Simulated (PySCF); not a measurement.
# C3H3F2NSi: core binding energies at several levels of theory, part 3 of 4

PySCF 2.14.0. Atoms count from 0.

### 7 X-ray photoelectron lines: HF, X2C

What the job is given:

```
{"job": {"kind": "xps", "xc": "HF"}, "charge": 0, "multiplicity": 1}
C      0.495833     1.391051    -0.474523
C      0.467290     0.116751    -0.041500
C      1.665874    -0.629819     0.173964
N      2.604430    -1.282128     0.373128
Si    -1.168240    -0.715304     0.304816
F     -2.293458     0.415377     0.064366
F     -1.418827    -1.886581    -0.769532
H     -0.435132     1.944115    -0.624710
H      1.437401     1.905775    -0.687546
H     -1.304578    -1.279984     1.660493
```

Method: delta-SCF UKS HF, pcX-2 on the ionised atom, pcseg-1 elsewhere, spin-free X2C.

The program printed:

```text
ground state, core basis on atom 0 (C), 148 functions
  cycle   1  E = -658.22456540  |g| = 7.99e-01
  cycle   2  E = -658.32031170  |g| = 6.13e-01
  cycle   3  E = -658.39375472  |g| = 1.01e-01
  cycle   4  E = -658.39673705  |g| = 4.80e-02
  cycle   5  E = -658.39726361  |g| = 8.54e-03
  cycle   6  E = -658.39729228  |g| = 2.97e-03
  cycle   7  E = -658.39729609  |g| = 8.99e-04
  cycle   8  E = -658.39729648  |g| = 3.28e-04
  E(ground) = -658.39729648 Eh
hole in C 1s of atom 0
  cycle   1  E = -647.07773948  |g| = 1.49e+00
  cycle   2  E = -647.35383460  |g| = 9.33e-01
  cycle   3  E = -647.65081735  |g| = 1.37e-01
  cycle   4  E = -647.66125510  |g| = 4.83e-02
  cycle   5  E = -647.66312210  |g| = 2.96e-02
  cycle   6  E = -647.66469751  |g| = 2.20e-02
  cycle   7  E = -647.66633407  |g| = 1.81e-02
  cycle   8  E = -647.66810436  |g| = 1.67e-02
  cycle   9  E = -647.67018381  |g| = 1.46e-02
  cycle  10  E = -647.67231084  |g| = 1.18e-02
  cycle  11  E = -647.67318012  |g| = 1.05e-02
  cycle  12  E = -647.67402427  |g| = 8.70e-03
  cycle  13  E = -647.67482708  |g| = 6.37e-03
  cycle  14  E = -647.67528924  |g| = 4.33e-03
  cycle  15  E = -647.67516424  |g| = 4.68e-03
  cycle  16  E = -647.67539880  |g| = 2.37e-03
  cycle  17  E = -647.67544199  |g| = 1.88e-03
  cycle  18  E = -647.67545290  |g| = 1.26e-03
  cycle  19  E = -647.67545989  |g| = 5.11e-04
  cycle  20  E = -647.67546101  |g| = 3.65e-04
  E(ion) = -647.67546101 Eh   <S^2> = 1.3655   hole on atom = 1.000   binding energy = 291.756 eV
ground state, core basis on atom 1 (C), 148 functions
  cycle   1  E = -658.40170029  |g| = 3.03e-02
  cycle   2  E = -658.40181516  |g| = 7.57e-03
  cycle   3  E = -658.40182359  |g| = 5.26e-03
  cycle   4  E = -658.40182970  |g| = 8.18e-04
  cycle   5  E = -658.40182986  |g| = 2.28e-04
  E(ground) = -658.40182986 Eh
hole in C 1s of atom 1
  cycle   1  E = -647.09690744  |g| = 1.50e+00
  cycle   2  E = -647.37783619  |g| = 9.07e-01
  cycle   3  E = -647.65137113  |g| = 1.91e-01
  cycle   4  E = -647.66488106  |g| = 8.27e-02
  cycle   5  E = -647.66820490  |g| = 2.29e-02
  cycle   6  E = -647.66903487  |g| = 1.52e-02
  cycle   7  E = -647.66980025  |g| = 1.08e-02
  cycle   8  E = -647.67037815  |g| = 8.74e-03
  cycle   9  E = -647.67080968  |g| = 7.06e-03
  cycle  10  E = -647.67122741  |g| = 5.62e-03
  cycle  11  E = -647.67144494  |g| = 5.18e-03
  cycle  12  E = -647.67163432  |g| = 4.78e-03
  cycle  13  E = -647.67199456  |g| = 3.92e-03
  cycle  14  E = -647.67231917  |g| = 2.62e-03
  cycle  15  E = -647.67237603  |g| = 1.97e-03
  cycle  16  E = -647.67242660  |g| = 1.35e-03
  cycle  17  E = -647.67244145  |g| = 8.73e-04
  cycle  18  E = -647.67244591  |g| = 5.44e-04
  cycle  19  E = -647.67244807  |g| = 2.10e-04
  E(ion) = -647.67244807 Eh   <S^2> = 1.0497   hole on atom = 1.000   binding energy = 291.961 eV
ground state, core basis on atom 2 (C), 148 functions
  cycle   1  E = -658.40308915  |g| = 3.34e-02
  cycle   2  E = -658.40324276  |g| = 7.19e-03
  cycle   3  E = -658.40325560  |g| = 3.16e-03
  cycle   4  E = -658.40325791  |g| = 6.79e-04
  cycle   5  E = -658.40325807  |g| = 3.98e-04
  E(ground) = -658.40325807 Eh
hole in C 1s of atom 2
  cycle   1  E = -647.10374327  |g| = 1.49e+00
  cycle   2  E = -647.30294096  |g| = 9.83e-01
  cycle   3  E = -647.59910894  |g| = 2.97e-01
  cycle   4  E = -647.63273909  |g| = 6.80e-02
  cycle   5  E = -647.63584483  |g| = 3.00e-02
  cycle   6  E = -647.63775418  |g| = 2.85e-02
  cycle   7  E = -647.64031278  |g| = 2.82e-02
  cycle   8  E = -647.64171382  |g| = 2.82e-02
  cycle   9  E = -647.64328186  |g| = 2.81e-02
  cycle  10  E = -647.64904710  |g| = 2.61e-02
  cycle  11  E = -647.65700749  |g| = 1.52e-02
  cycle  12  E = -647.65825374  |g| = 9.38e-03
  cycle  13  E = -647.65796858  |g| = 7.51e-03
  cycle  14  E = -647.65778534  |g| = 1.16e-02
  cycle  15  E = -647.65847152  |g| = 2.17e-03
  cycle  16  E = -647.65847308  |g| = 1.87e-03
  cycle  17  E = -647.65848587  |g| = 4.47e-04
  E(ion) = -647.65848587 Eh   <S^2> = 1.5634   hole on atom = 1.000   binding energy = 292.380 eV
ground state, core basis on atom 3 (N), 148 functions
  cycle   1  E = -658.40997173  |g| = 3.06e-02
  cycle   2  E = -658.41002406  |g| = 1.55e-02
  cycle   3  E = -658.41006544  |g| = 6.77e-03
  cycle   4  E = -658.41007481  |g| = 3.47e-04
  E(ground) = -658.41007481 Eh
hole in N 1s of atom 3
  cycle   1  E = -642.81043434  |g| = 1.82e+00
  cycle   2  E = -643.07240687  |g| = 1.24e+00
  cycle   3  E = -643.50039099  |g| = 2.07e-01
  cycle   4  E = -643.51695176  |g| = 5.75e-02
  cycle   5  E = -643.51916490  |g| = 2.76e-02
  cycle   6  E = -643.52068021  |g| = 2.16e-02
  cycle   7  E = -643.52230457  |g| = 1.65e-02
  cycle   8  E = -643.52405365  |g| = 9.83e-03
  cycle   9  E = -643.52451624  |g| = 4.77e-03
  cycle  10  E = -643.52458503  |g| = 3.29e-03
  cycle  11  E = -643.52464222  |g| = 2.63e-03
  cycle  12  E = -643.52471025  |g| = 1.85e-03
  cycle  13  E = -643.52475750  |g| = 1.12e-03
  cycle  14  E = -643.52476885  |g| = 6.86e-04
  cycle  15  E = -643.52477223  |g| = 4.39e-04
  E(ion) = -643.52477223 Eh   <S^2> = 0.9915   hole on atom = 1.000   binding energy = 405.050 eV
ground state, core basis on atom 4 (Si), 159 functions
  cycle   1  E = -658.48634778  |g| = 8.58e-02
  cycle   2  E = -658.48695311  |g| = 2.11e-02
  cycle   3  E = -658.48699895  |g| = 1.52e-02
  cycle   4  E = -658.48704806  |g| = 2.11e-03
  cycle   5  E = -658.48704944  |g| = 6.11e-04
  cycle   6  E = -658.48704959  |g| = 1.88e-04
  E(ground) = -658.48704959 Eh
hole in Si 1s of atom 4
  cycle   1  E = -589.43623964  |g| = 4.31e+00
  cycle   2  E = -590.35264434  |g| = 1.00e+00
  cycle   3  E = -590.45026863  |g| = 1.61e-01
  cycle   4  E = -590.45736992  |g| = 7.25e-02
  cycle   5  E = -590.45926467  |g| = 1.22e-02
  cycle   6  E = -590.45936728  |g| = 6.93e-03
  cycle   7  E = -590.45941020  |g| = 2.47e-03
  cycle   8  E = -590.45942117  |g| = 1.21e-03
  cycle   9  E = -590.45942521  |g| = 6.06e-04
  cycle  10  E = -590.45942654  |g| = 4.05e-04
  E(ion) = -590.45942654 Eh   <S^2> = 0.7537   hole on atom = 1.000   binding energy = 1851.126 eV
hole in Si 2p of atom 4
  cycle   1  E = -654.15749358  |g| = 1.21e+00
  cycle   2  E = -654.41975270  |g| = 4.22e-01
  cycle   3  E = -654.45474569  |g| = 8.77e-02
  cycle   4  E = -654.45742131  |g| = 3.37e-02
  cycle   5  E = -654.45800367  |g| = 1.11e-02
  cycle   6  E = -654.45811400  |g| = 6.22e-03
  cycle   7  E = -654.45816809  |g| = 2.56e-03
  cycle   8  E = -654.45818205  |g| = 1.27e-03
  cycle   9  E = -654.45818716  |g| = 7.38e-04
  cycle  10  E = -654.45818911  |g| = 6.33e-04
  cycle  11  E = -654.45819068  |g| = 6.11e-04
  cycle  12  E = -654.45819243  |g| = 6.04e-04
  cycle  13  E = -654.45819453  |g| = 6.01e-04
  cycle  14  E = -654.45819635  |g| = 6.00e-04
  cycle  15  E = -654.45819763  |g| = 6.00e-04
  cycle  16  E = -654.45819824  |g| = 6.00e-04
  cycle  17  E = -654.45819734  |g| = 6.00e-04
  cycle  18  E = -654.45819159  |g| = 5.99e-04
  cycle  19  E = -654.45816379  |g| = 6.02e-04
  cycle  20  E = -654.45816077  |g| = 5.99e-04
  cycle  21  E = -654.45807463  |g| = 1.22e-03
  cycle  22  E = -654.45810801  |g| = 1.56e-03
  cycle  23  E = -654.45823351  |g| = 2.84e-03
  cycle  24  E = -654.45822514  |g| = 1.02e-02
  cycle  25  E = -654.45829068  |g| = 1.37e-03
  cycle  26  E = -654.45828231  |g| = 6.64e-04
  cycle  27  E = -654.45824484  |g| = 9.02e-04
  cycle  28  E = -654.45828560  |g| = 5.20e-04
  cycle  29  E = -654.45826621  |g| = 4.59e-03
  cycle  30  E = -654.45832607  |g| = 8.62e-04
  cycle  31  E = -654.45832784  |g| = 2.21e-03
  cycle  32  E = -654.45834302  |g| = 2.20e-04
  E(ion) = -654.45834302 Eh   <S^2> = 0.8345   hole on atom = 1.002   binding energy = 109.627 eV
  2p3/2 = 109.456 eV   2p1/2 = 110.053 eV
ground state, core basis on atom 5 (F), 148 functions
  cycle   1  E = -658.45358967  |g| = 4.06e-02
  cycle   2  E = -658.45371164  |g| = 1.04e-02
  cycle   3  E = -658.45372564  |g| = 5.29e-03
  cycle   4  E = -658.45372998  |g| = 8.50e-04
  cycle   5  E = -658.45373025  |g| = 4.95e-04
  E(ground) = -658.45373025 Eh
hole in F 1s of atom 5
  cycle   1  E = -632.11252125  |g| = 2.56e+00
  cycle   2  E = -632.78648809  |g| = 1.15e+00
  cycle   3  E = -632.99694552  |g| = 7.76e-02
  cycle   4  E = -632.99841859  |g| = 1.93e-02
  cycle   5  E = -632.99860255  |g| = 1.13e-02
  cycle   6  E = -632.99867145  |g| = 3.93e-03
  cycle   7  E = -632.99868169  |g| = 1.66e-03
  cycle   8  E = -632.99868347  |g| = 5.15e-04
  cycle   9  E = -632.99868397  |g| = 2.72e-04
  E(ion) = -632.99868397 Eh   <S^2> = 0.7606   hole on atom = 1.000   binding energy = 692.667 eV
```

Run time: 55 s. Hardware: 1 thread of Arm Neoverse V1, shared host; peak memory 0.57 GiB.

Binding energies by hole, beside the orbital energy of the ground state; the difference holds orbital relaxation and, for a density functional, its self-interaction error:

| hole | stands for | environment | ΔSCF (eV; 2p as the shell's mean) | −ε (eV) | ⟨S²⟩ |
| --- | --- | --- | --- | --- | --- |
| C1s on C0 | C0 | terminal =CH2 carbon | 291.76 (doubtful) | 308.0 | 1.366 |
| C1s on C1 | C1 | fully substituted alkene carbon | 291.96 (doubtful) | 307.6 | 1.050 |
| C1s on C2 | C2 | nitrile carbon | 292.38 (doubtful) | 307.5 | 1.563 |
| N1s on N3 | N3 | nitrile nitrogen | 405.05 (doubtful) | 424.5 | 0.992 |
| Si1s on Si4 | Si4 | silicon bonded to C, 2 F, H | 1851.13 | 1879.0 | 0.754 |
| Si2p on Si4 | Si4 | silicon bonded to C, 2 F, H | 109.65 | 117.8 | 0.835 |
| F1s on F5 | F5, F6 | fluorine bonded to Si | 692.67 | 716.8 | 0.761 |

Each hole run stands for the others of its class of like atoms.

Doubtful: the ion did not converge, its hole moved, or its ⟨S²⟩ is well above 0.75. Rows just under that mark are hardly safer.

With the spin-orbit splitting: Si4 2p3/2 109.46, 2p1/2 110.05 eV. The table gives each 2p level as the mean over the whole 2p shell (two parts 2p3/2, one part 2p1/2), which differs a little from the single hole in the log.

### 8 X-ray photoelectron lines: SCAN, X2C

The job, as its differences from that of step 7:

```diff
@@ -1,2 +1,2 @@
-{"job": {"kind": "xps", "xc": "HF"}, "charge": 0, "multiplicity": 1}
+{"job": {"kind": "xps", "basis": "pcX-1"}, "charge": 0, "multiplicity": 1}
 C      0.495833     1.391051    -0.474523
```

With the program's defaults for keys left out, this is: delta-SCF UKS SCAN, pcX-1 on the ionised atom, pcseg-1 elsewhere, spin-free X2C.

The program printed:

```text
ground state, core basis on atom 0 (C), 127 functions
  cycle   1  E = -660.61083483  |g| = 7.46e-01
  cycle   2  E = -660.25090470  |g| = 1.55e+00
  cycle   3  E = -660.68901282  |g| = 3.43e-01
  cycle   4  E = -660.71587426  |g| = 9.18e-02
  cycle   5  E = -660.71752376  |g| = 3.16e-02
  cycle   6  E = -660.71774520  |g| = 9.47e-03
  cycle   7  E = -660.71776152  |g| = 4.65e-03
  cycle   8  E = -660.71776611  |g| = 1.61e-03
  cycle   9  E = -660.71776733  |g| = 4.03e-04
  E(ground) = -660.74663284 Eh
hole in C 1s of atom 0
  cycle   1  E = -649.40454540  |g| = 1.50e+00
  cycle   2  E = -647.99874642  |g| = 2.10e+00
  cycle   3  E = -649.58411063  |g| = 8.83e-01
  cycle   4  E = -649.78104150  |g| = 6.55e-01
  cycle   5  E = -649.96708010  |g| = 2.12e-01
  cycle   6  E = -649.98946383  |g| = 3.48e-02
  cycle   7  E = -649.99022558  |g| = 1.62e-02
  cycle   8  E = -649.99036542  |g| = 8.29e-03
  cycle   9  E = -649.99045374  |g| = 4.09e-03
  cycle  10  E = -649.99050253  |g| = 3.02e-03
  cycle  11  E = -649.99052420  |g| = 2.53e-03
  cycle  12  E = -649.99053785  |g| = 8.86e-04
  cycle  13  E = -649.99053909  |g| = 7.46e-04
  cycle  14  E = -649.99053952  |g| = 2.79e-04
  E(ion) = -650.01893370 Eh   <S^2> = 0.8288   hole on atom = 1.000   binding energy = 291.916 eV
ground state, core basis on atom 1 (C), 127 functions
  cycle   1  E = -660.71731527  |g| = 5.83e-02
  cycle   2  E = -660.71389124  |g| = 1.22e-01
  cycle   3  E = -660.71810874  |g| = 1.05e-02
  cycle   4  E = -660.71813056  |g| = 8.73e-03
  cycle   5  E = -660.71814486  |g| = 3.66e-03
  cycle   6  E = -660.71814959  |g| = 1.02e-03
  cycle   7  E = -660.71815066  |g| = 3.15e-04
  E(ground) = -660.74734278 Eh
hole in C 1s of atom 1
  cycle   1  E = -649.40242099  |g| = 1.52e+00
  cycle   2  E = -648.05907200  |g| = 2.22e+00
  cycle   3  E = -649.57342865  |g| = 9.37e-01
  cycle   4  E = -649.80857762  |g| = 5.88e-01
  cycle   5  E = -649.95257476  |g| = 2.12e-01
  cycle   6  E = -649.97381773  |g| = 7.09e-02
  cycle   7  E = -649.97656251  |g| = 1.29e-02
  cycle   8  E = -649.97669630  |g| = 6.50e-03
  cycle   9  E = -649.97674989  |g| = 4.88e-03
  cycle  10  E = -649.97677804  |g| = 3.22e-03
  cycle  11  E = -649.97680666  |g| = 1.36e-03
  cycle  12  E = -649.97681536  |g| = 5.96e-04
  cycle  13  E = -649.97681642  |g| = 5.09e-04
  cycle  14  E = -649.97681680  |g| = 2.28e-04
  E(ion) = -650.00542058 Eh   <S^2> = 0.8023   hole on atom = 1.000   binding energy = 292.303 eV
ground state, core basis on atom 2 (C), 127 functions
  cycle   1  E = -660.71615936  |g| = 4.93e-02
  cycle   2  E = -660.71401395  |g| = 1.06e-01
  cycle   3  E = -660.71648536  |g| = 2.75e-02
  cycle   4  E = -660.71666912  |g| = 6.73e-03
  cycle   5  E = -660.71667496  |g| = 4.72e-03
  cycle   6  E = -660.71668174  |g| = 5.26e-04
  cycle   7  E = -660.71668179  |g| = 1.92e-04
  E(ground) = -660.74716678 Eh
hole in C 1s of atom 2
  cycle   1  E = -649.41685780  |g| = 1.50e+00
  cycle   2  E = -647.16496607  |g| = 2.38e+00
  cycle   3  E = -649.65933301  |g| = 7.25e-01
  cycle   4  E = -649.60924262  |g| = 8.65e-01
  cycle   5  E = -649.92789500  |g| = 2.72e-01
  cycle   6  E = -649.95060112  |g| = 1.41e-01
  cycle   7  E = -649.96002607  |g| = 2.37e-02
  cycle   8  E = -649.96036789  |g| = 1.27e-02
  cycle   9  E = -649.96050053  |g| = 7.50e-03
  cycle  10  E = -649.96060365  |g| = 4.17e-03
  cycle  11  E = -649.96067483  |g| = 2.64e-03
  cycle  12  E = -649.96069184  |g| = 1.23e-03
  cycle  13  E = -649.96069259  |g| = 9.36e-04
  cycle  14  E = -649.96069347  |g| = 3.89e-04
  E(ion) = -649.98974165 Eh   <S^2> = 0.8207   hole on atom = 1.000   binding energy = 292.724 eV
ground state, core basis on atom 3 (N), 127 functions
  cycle   1  E = -660.71842029  |g| = 7.73e-02
  cycle   2  E = -660.70816982  |g| = 2.28e-01
  cycle   3  E = -660.71954573  |g| = 1.40e-02
  cycle   4  E = -660.71959113  |g| = 6.34e-03
  cycle   5  E = -660.71959999  |g| = 2.65e-03
  cycle   6  E = -660.71960274  |g| = 5.04e-04
  cycle   7  E = -660.71960403  |g| = 1.98e-04
  E(ground) = -660.74671722 Eh
hole in N 1s of atom 3
  cycle   1  E = -645.11816991  |g| = 1.84e+00
  cycle   2  E = -643.02427413  |g| = 2.53e+00
  cycle   3  E = -645.50010148  |g| = 7.48e-01
  cycle   4  E = -645.69665367  |g| = 4.49e-01
  cycle   5  E = -645.79456922  |g| = 2.29e-01
  cycle   6  E = -645.81753131  |g| = 8.91e-02
  cycle   7  E = -645.82179986  |g| = 1.79e-02
  cycle   8  E = -645.82201929  |g| = 1.00e-02
  cycle   9  E = -645.82209240  |g| = 6.19e-03
  cycle  10  E = -645.82215139  |g| = 2.83e-03
  cycle  11  E = -645.82216436  |g| = 1.58e-03
  cycle  12  E = -645.82216656  |g| = 1.05e-03
  cycle  13  E = -645.82216609  |g| = 2.57e-04
  E(ion) = -645.84986297 Eh   <S^2> = 0.8142   hole on atom = 1.000   binding energy = 405.364 eV
ground state, core basis on atom 4 (Si), 139 functions
  cycle   1  E = -660.82050342  |g| = 1.89e-01
  cycle   2  E = -660.81782059  |g| = 1.24e-01
  cycle   3  E = -660.81194804  |g| = 1.97e-01
  cycle   4  E = -660.82096880  |g| = 2.54e-02
  cycle   5  E = -660.82107234  |g| = 8.91e-03
  cycle   6  E = -660.82108487  |g| = 1.39e-03
  cycle   7  E = -660.82108492  |g| = 5.37e-04
  cycle   8  E = -660.82108690  |g| = 2.31e-04
  E(ground) = -660.80762861 Eh
hole in Si 1s of atom 4
  cycle   1  E = -591.78937678  |g| = 4.35e+00
  cycle   2  E = -590.89585834  |g| = 2.50e+00
  cycle   3  E = -589.76285290  |g| = 2.04e+00
  cycle   4  E = -592.71085855  |g| = 4.84e-01
  cycle   5  E = -592.60554033  |g| = 6.84e-01
  cycle   6  E = -592.81035680  |g| = 1.59e-01
  cycle   7  E = -592.82078582  |g| = 6.91e-02
  cycle   8  E = -592.82343131  |g| = 1.60e-02
  cycle   9  E = -592.82355767  |g| = 8.46e-03
  cycle  10  E = -592.82358437  |g| = 2.80e-03
  cycle  11  E = -592.82358623  |g| = 9.64e-04
  cycle  12  E = -592.82358573  |g| = 3.99e-04
  E(ion) = -592.82059114 Eh   <S^2> = 0.7520   hole on atom = 1.000   binding energy = 1850.022 eV
hole in Si 2p of atom 4
  cycle   1  E = -656.45562528  |g| = 1.23e+00
  cycle   2  E = -656.13712856  |g| = 1.25e+00
  cycle   3  E = -656.58748641  |g| = 6.05e-01
  cycle   4  E = -656.72172977  |g| = 2.98e-01
  cycle   5  E = -656.75321632  |g| = 1.40e-01
  cycle   6  E = -656.76014070  |g| = 6.81e-02
  cycle   7  E = -656.76262969  |g| = 1.52e-02
  cycle   8  E = -656.76274936  |g| = 6.97e-03
  cycle   9  E = -656.76276860  |g| = 2.14e-03
  cycle  10  E = -656.76276989  |g| = 7.08e-04
  cycle  11  E = -656.76277014  |g| = 2.87e-04
  E(ion) = -656.76146125 Eh   <S^2> = 0.7518   hole on atom = 1.003   binding energy = 110.102 eV
  2p3/2 = 109.959 eV   2p1/2 = 110.588 eV
ground state, core basis on atom 5 (F), 127 functions
  cycle   1  E = -660.71433521  |g| = 4.98e-02
  cycle   2  E = -660.71410967  |g| = 5.28e-02
  cycle   3  E = -660.71452302  |g| = 2.51e-02
  cycle   4  E = -660.71460325  |g| = 1.36e-02
  cycle   5  E = -660.71464431  |g| = 3.90e-03
  cycle   6  E = -660.71464586  |g| = 8.85e-04
  cycle   7  E = -660.71464885  |g| = 3.88e-04
  E(ground) = -660.74677287 Eh
hole in F 1s of atom 5
  cycle   1  E = -634.34549355  |g| = 2.57e+00
  cycle   2  E = -634.22777254  |g| = 2.10e+00
  cycle   3  E = -635.09770363  |g| = 5.15e-01
  cycle   4  E = -634.93152419  |g| = 7.26e-01
  cycle   5  E = -635.20874149  |g| = 1.35e-01
  cycle   6  E = -635.21638554  |g| = 6.11e-02
  cycle   7  E = -635.21756998  |g| = 2.11e-02
  cycle   8  E = -635.21777832  |g| = 6.07e-03
  cycle   9  E = -635.21779023  |g| = 3.90e-03
  cycle  10  E = -635.21779963  |g| = 5.76e-04
  cycle  11  E = -635.21779941  |g| = 2.11e-04
  E(ion) = -635.25681117 Eh   <S^2> = 0.7561   hole on atom = 1.000   binding energy = 693.617 eV
```

It took 38 s on 1 thread of Arm Neoverse V1, shared host; peak memory 0.53 GiB.

Binding energies by hole, beside the orbital energy of the ground state; the difference holds orbital relaxation and, for a density functional, its self-interaction error:

| hole | stands for | environment | ΔSCF (eV; 2p as the shell's mean) | −ε (eV) | ⟨S²⟩ |
| --- | --- | --- | --- | --- | --- |
| C1s on C0 | C0 | terminal =CH2 carbon | 291.92 | 275.5 | 0.829 |
| C1s on C1 | C1 | fully substituted alkene carbon | 292.30 | 275.5 | 0.802 |
| C1s on C2 | C2 | nitrile carbon | 292.72 | 275.1 | 0.821 |
| N1s on N3 | N3 | nitrile nitrogen | 405.36 | 386.3 | 0.814 |
| Si1s on Si4 | Si4 | silicon bonded to C, 2 F, H | 1850.02 | 1796.3 | 0.752 |
| Si2p on Si4 | Si4 | silicon bonded to C, 2 F, H | 110.17 | 98.9 | 0.752 |
| F1s on F5 | F5, F6 | fluorine bonded to Si | 693.62 | 667.0 | 0.756 |

Each hole run stands for the others of its class of like atoms.

With the spin-orbit splitting: Si4 2p3/2 109.96, 2p1/2 110.59 eV. The table gives each 2p level as the mean over the whole 2p shell (two parts 2p3/2, one part 2p1/2), which differs a little from the single hole in the log.

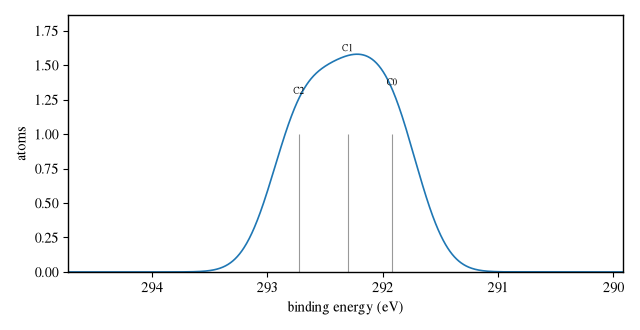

The C1s photoelectron lines, weighted by the number of atoms. Lines are broadened to a width of 0.60 eV (Gaussian).

(Continued in part 4 of 4.)
